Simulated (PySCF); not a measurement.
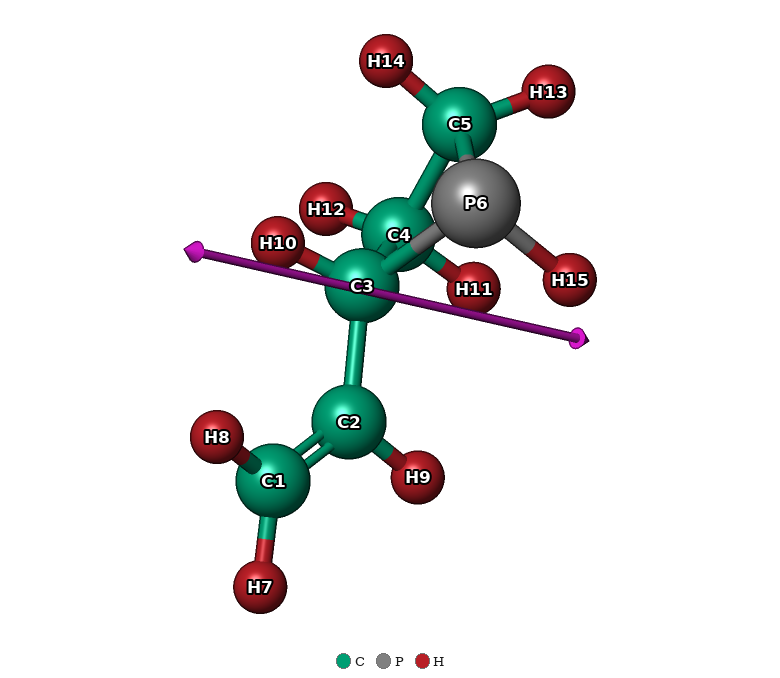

The double arrow shows the direction of the transition dipole to excited singlet state 3 (its length means nothing). Geometry: a distorted geometry made from a computed GFN2-xTB structure, not a minimum. Properties computed with TDDFT PBE0/def2-SVPD, vertical, gas phase, core orbitals frozen in the response (PySCF 2.14.0).

Question: Give its energy, strength and character.

Answer: 6.18 eV (201 nm), oscillator strength 0.024, mainly HOMO → LUMO+2 (weight 0.90); transition dipole 1.01 D.

Time and hardware: the TDDFT PBE0/def2-SVPD run behind this (15 atoms in its input) needed 16 s of wall time on one thread of Intel Xeon 6975P-C, with a peak memory of 0.81 GiB. The host was shared with other jobs, which can slow a run.
